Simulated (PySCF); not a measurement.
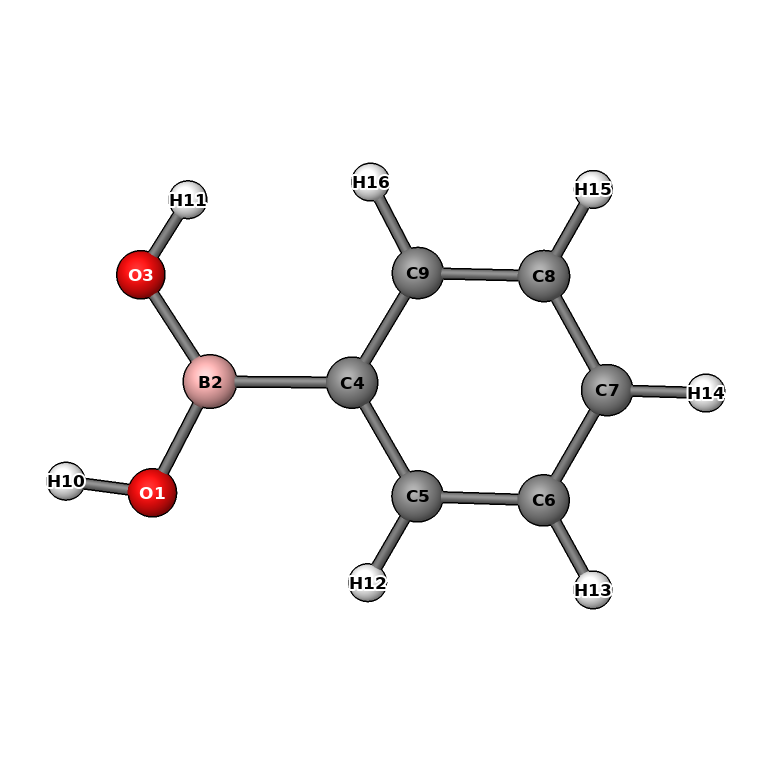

The questions are on Hirshfeld charges. The geometry was computed by an optimisation with PBE0-D3(BJ)/def2-SVP. No frequency run is at hand to confirm it as a minimum. Properties computed with PBE0/pcSseg-1 in chloroform (IEF-PCM) (PySCF 2.14.0).

**Which atom carries the highest charge (most positive or least negative)?**

B2 (0.23 e).

**And the lowest?**

O3 (−0.27 e).

Give the Hirshfeld charges atom by atom.

```csv
atom,value (e)
O1,−0.26
B2,0.23
O3,−0.27
C4,−0.09
C5,−0.05
C6,−0.05
C7,−0.05
C8,−0.05
C9,−0.05
H10,0.19
H11,0.18
H12,0.05
H13,0.05
H14,0.06
H15,0.06
H16,0.05
```

Cost: the PBE0/pcSseg-1 NMR shielding run behind this (16 atoms in its input) took 56 s of wall time on one thread (processor not recorded).
